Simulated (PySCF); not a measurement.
# C16H21B (SMILES C=C(C)[C@]12C[C@](B3/C=C\C=C/[C@H](C)/C=C\3)(C1)C2): levels of theory compared

Aim: a comparison of 5 runs (HF/STO-3G, HF/def2-SVP, B2PLYP/STO-3G, PBE0/6-31G, B3LYP/6-31G*) of C16H21B. Input form: a Python script.

The results are computed with PySCF 2.14.0.

## 1. The molecule

C16H21B has 38 atoms, charge 0, and is taken as a singlet. SMILES: `C=C(C)[C@]12C[C@](B3/C=C\C=C/[C@H](C)/C=C\3)(C1)C2`. Geometry: relaxed at GFN2-xTB. This is one conformer, not always the lowest.

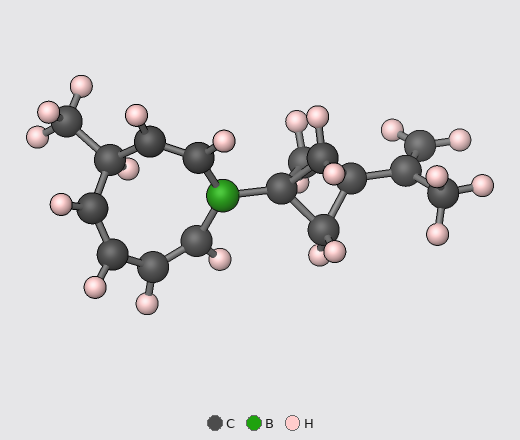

The structure, seen from a chosen angle (carbon dark grey, boron green, hydrogen pink).

## 2. Energy and forces at HF/STO-3G (run 1)

calc.py reads:

```python
from pyscf import gto

system = gto.M(
    atom='''
C     -8.903785     2.097993     2.115851
C     -7.899943     0.736653     0.270420
C     -9.439730    -0.471506    -1.777420
C     -5.138260     0.306532     0.095167
C     -3.081539     1.183214     1.945568
C     -1.625618    -0.259081    -0.169603
B      1.320673    -0.650727    -0.246080
C      2.353295    -2.805922     1.424570
C      4.537270    -4.128522     1.312585
C      6.791978    -3.630277    -0.126253
C      7.881840    -1.385547    -0.526761
C      6.859781     1.075991     0.411015
C      8.937781     2.982536     0.995149
C      5.215153     1.868561    -1.757483
C      2.830659     1.085308    -2.039846
C     -3.762917    -2.259886     0.012245
C     -3.362824     1.154434    -2.055587
H     -7.752394     2.942719     3.565006
H    -10.909540     2.420399     2.248264
H     -8.830407     0.218037    -3.619166
H     -9.171824    -2.512996    -1.749773
H    -11.437548    -0.059073    -1.539012
H     -2.731335     3.206336     2.066132
H     -3.078269     0.322690     3.813524
H      0.973606    -3.614687     2.716557
H      4.655813    -5.876973     2.389143
H      7.771064    -5.305123    -0.787279
H      9.613868    -1.284749    -1.609272
H      5.689757     0.744117     2.080966
H     10.104082     3.322120    -0.665014
H     10.144579     2.284603     2.506117
H      8.115278     4.769801     1.590696
H      6.119292     3.074112    -3.145808
H      1.824360     1.823794    -3.668204
H     -3.848749    -3.396443     1.724659
H     -4.054029    -3.428152    -1.656043
H     -3.076191     3.181940    -2.252780
H     -3.635323     0.267718    -3.892250
''',
    max_memory=9920,
    basis='sto-3g',
    verbose=3,
    unit='bohr',
    spin=0,
)

mf = system.RHF()
mf.conv_tol = 1e-10
mf.kernel()
if not mf.converged:
    mf = mf.newton().run(mf.mo_coeff, mf.mo_occ)

energy = mf.e_tot
print('E(%s) = %.9f' % ('HF', energy))
grad = mf.nuc_grad_method().kernel()
mf.analyze()
```

The run is started by

```bash
OMP_NUM_THREADS=8 python calc.py
```

The program printed:

```text
converged SCF energy = -634.944961222925
[... 11 lines left out ...]
MO #2   energy= -11.0444448100522  occ= 2
[... 12 lines left out ...]
MO #15  energy= -10.9794767083107  occ= 2
[... 12 lines left out ...]
MO #28  energy= -0.819516908764171 occ= 2
[... 12 lines left out ...]
MO #41  energy= -0.543539735060584 occ= 2
[... 12 lines left out ...]
MO #54  energy= -0.399039918772285 occ= 2
[... 12 lines left out ...]
MO #67  energy= 0.556097647572589  occ= 0
[... 12 lines left out ...]
MO #80  energy= 0.706396256774568  occ= 0
[... 12 lines left out ...]
MO #93  energy= 0.78913173325949   occ= 0
[... 12 lines left out ...]
MO #106 energy= 1.12584559569867   occ= 0
[... 39 lines left out ...]
Dipole moment(X, Y, Z, Debye):  1.81467, -0.16304, -0.21191
```

Run time: 16 s. Hardware: 8 threads of Arm Neoverse V1, shared host; peak memory 0.25 GiB.

## 3. Energy and gradient at HF/def2-SVP (run 2)

calc.py reads:

```python
from pyscf import gto, scf

mol = gto.M(
    atom='''
C   -4.711680   1.110210   1.119660
C   -4.180470   0.389820   0.143100
C   -4.995290  -0.249510  -0.940570
C   -2.719050   0.162210   0.050360
C   -1.630680   0.626130   1.029550
C   -0.860240  -0.137100  -0.089750
B    0.698870  -0.344350  -0.130220
C    1.245310  -1.484830   0.753850
C    2.401020  -2.184720   0.694590
C    3.594160  -1.921060  -0.066810
C    4.170890  -0.733200  -0.278750
C    3.630040   0.569390   0.217500
C    4.729670   1.578290   0.526610
C    2.759740   0.988800  -0.930020
C    1.497920   0.574320  -1.079440
C   -1.991250  -1.195880   0.006480
C   -1.779530   0.610900  -1.087770
H   -4.102390   1.557220   1.886520
H   -5.773080   1.280820   1.189730
H   -4.672850   0.115380  -1.915180
H   -4.853520  -1.329820  -0.925940
H   -6.052490  -0.031260  -0.814410
H   -1.445360   1.696720   1.093350
H   -1.628950   0.170760   2.018030
H    0.515210  -1.912810   1.437540
H    2.463750  -3.109960   1.264280
H    4.112270  -2.807350  -0.416610
H    5.087440  -0.679860  -0.851590
H    3.010890   0.393770   1.101200
H    5.346850   1.757990  -0.351910
H    5.368280   1.208960   1.326180
H    4.294420   2.524070   0.841760
H    3.238190   1.626750  -1.664690
H    0.965410   0.965110  -1.941130
H   -2.036670  -1.797320   0.912650
H   -2.145300  -1.814100  -0.876340
H   -1.627850   1.683810  -1.192120
H   -1.923730   0.141670  -2.059690
''',
    max_memory=9920,
    verbose=4,
    charge=0,
    basis='def2-svp',
)

mf = scf.RHF(mol)
mf.conv_tol = 1e-10
mf.kernel()
if not mf.converged:
    mf = mf.newton().run(mf.mo_coeff, mf.mo_occ)

e_final = mf.e_tot
print(f'total energy: {e_final:.8f} hartree')
grad = mf.nuc_grad_method().kernel()
mf.analyze()
```

The run is started by

```bash
OMP_NUM_THREADS=8 python calc.py
```

The program printed:

```text
PySCF version 2.14.0

[... 134 lines left out ...]
MO #15  energy= -11.2054995921963  occ= 2
[... 40 lines left out ...]
MO #56  energy= -0.426274136340883 occ= 2
[... 40 lines left out ...]
MO #97  energy= 0.43024187594811   occ= 0
[... 40 lines left out ...]
MO #138 energy= 0.885323653037034  occ= 0
[... 40 lines left out ...]
MO #179 energy= 1.15557204627326   occ= 0
[... 40 lines left out ...]
MO #220 energy= 1.87440715326766   occ= 0
[... 40 lines left out ...]
MO #261 energy= 2.28308024582202   occ= 0
[... 40 lines left out ...]
MO #302 energy= 2.85376414286168   occ= 0
[... 40 lines left out ...]
MO #343 energy= 3.80827739618016   occ= 0
[... 384 lines left out ...]
Dipole moment(X, Y, Z, Debye):  1.97709, -0.22948, -0.27261
```

Run time: 1.7 min. Hardware: 8 threads of Arm Neoverse V1, shared host; peak memory 0.19 GiB.

Runs 3 to 4 aren't shown in full; the table further down has their settings and results.

## 4. Energy and forces at B3LYP/6-31G(d) (spherical functions) (run 5)

job.py reads:

```python
# C=C(C)[C@]12C[C@](B3/C=C\C=C/[C@H](C)/C=C\3)(C1)C2
import pyscf.grad
from pyscf import gto, dft

molecule = gto.M(
    atom='''
C     -8.903785     2.097993     2.115851
C     -7.899943     0.736653     0.270420
C     -9.439730    -0.471506    -1.777420
C     -5.138260     0.306532     0.095167
C     -3.081539     1.183214     1.945568
C     -1.625618    -0.259081    -0.169603
B      1.320673    -0.650727    -0.246080
C      2.353295    -2.805922     1.424570
C      4.537270    -4.128522     1.312585
C      6.791978    -3.630277    -0.126253
C      7.881840    -1.385547    -0.526761
C      6.859781     1.075991     0.411015
C      8.937781     2.982536     0.995149
C      5.215153     1.868561    -1.757483
C      2.830659     1.085308    -2.039846
C     -3.762917    -2.259886     0.012245
C     -3.362824     1.154434    -2.055587
H     -7.752394     2.942719     3.565006
H    -10.909540     2.420399     2.248264
H     -8.830407     0.218037    -3.619166
H     -9.171824    -2.512996    -1.749773
H    -11.437548    -0.059073    -1.539012
H     -2.731335     3.206336     2.066132
H     -3.078269     0.322690     3.813524
H      0.973606    -3.614687     2.716557
H      4.655813    -5.876973     2.389143
H      7.771064    -5.305123    -0.787279
H      9.613868    -1.284749    -1.609272
H      5.689757     0.744117     2.080966
H     10.104082     3.322120    -0.665014
H     10.144579     2.284603     2.506117
H      8.115278     4.769801     1.590696
H      6.119292     3.074112    -3.145808
H      1.824360     1.823794    -3.668204
H     -3.848749    -3.396443     1.724659
H     -4.054029    -3.428152    -1.656043
H     -3.076191     3.181940    -2.252780
H     -3.635323     0.267718    -3.892250
''',
    charge=0,
    basis='6-31g*',
    verbose=4,
    max_memory=9920,
    unit='bohr',
)

mf = dft.RKS(molecule, xc='b3lyp')
mf.grids.level = 5
mf.conv_tol = 1e-10
mf.kernel()
if not mf.converged:
    mf = mf.newton().run(mf.mo_coeff, mf.mo_occ)

etot = mf.e_tot
print('Final energy', etot)
grad = mf.Gradients().kernel()
dip = mf.dip_moment()
pop, q = mf.mulliken_pop()
```

The run is started by

```bash
OMP_NUM_THREADS=8 python job.py
```

The program printed:

```text
PySCF version 2.14.0

[... 110 lines left out ...]
converged SCF energy = -647.047209381637
Final energy -647.0472093816368
[... 12 lines left out ...]
Dipole moment(X, Y, Z, Debye):  2.01302, -0.32243, -0.29911
[... 319 lines left out ...]
charge of   37H =      0.12074
```

Wall time 2.6 min (8 threads of Arm Neoverse V1, shared host); peak memory 8.2 GiB.

## 5. The series

```csv
run,level,task,frozen core orbitals,energy (Eh),dipole moment (D),HOMO energy (eV),LUMO energy (eV),wall time
1,HF/STO-3G,gradient,–,-634.944961,1.83,-7.11,5.06,16 s
2,HF/def2-SVP,gradient,–,-642.189721,2.01,-8.76,2.01,1.7 min
3,B2PLYP/STO-3G,energy,17,-638.099146,1.89,-5.78,2.36,28 s
4,PBE0/6-31G,gradient,–,-646.114305,2.05,-6.56,-1.31,94 s
5,B3LYP/6-31G* (spherical functions),gradient,–,-647.047209,2.06,-6.27,-1.43,2.6 min
```

## 6. What came out

| quantity | value |
| --- | --- |
| run 5: total energy | -647.04721 Eh |
| run 5: dipole moment | 2.06 D |
| run 5: HOMO energy | -6.27 eV |
| run 5: LUMO energy | -1.43 eV |
| run 5: HOMO–LUMO gap | 4.84 eV |
| run 5: largest force on an atom | 0.876 eV/Å |

**Reading.** The dipole moment (its size) runs from 1.83 D (HF/STO-3G) to 2.06 D (B3LYP/6-31G*). The two ends differ in method and basis. The HOMO–LUMO gap runs from 4.84 eV (B3LYP/6-31G*) to 12.17 eV (HF/STO-3G). Totals of different functionals can't be ranked against each other. In runs 1, 3 the basis is minimal, so the values are rough. All runs together took 6.6 min, the longest 2.6 min.
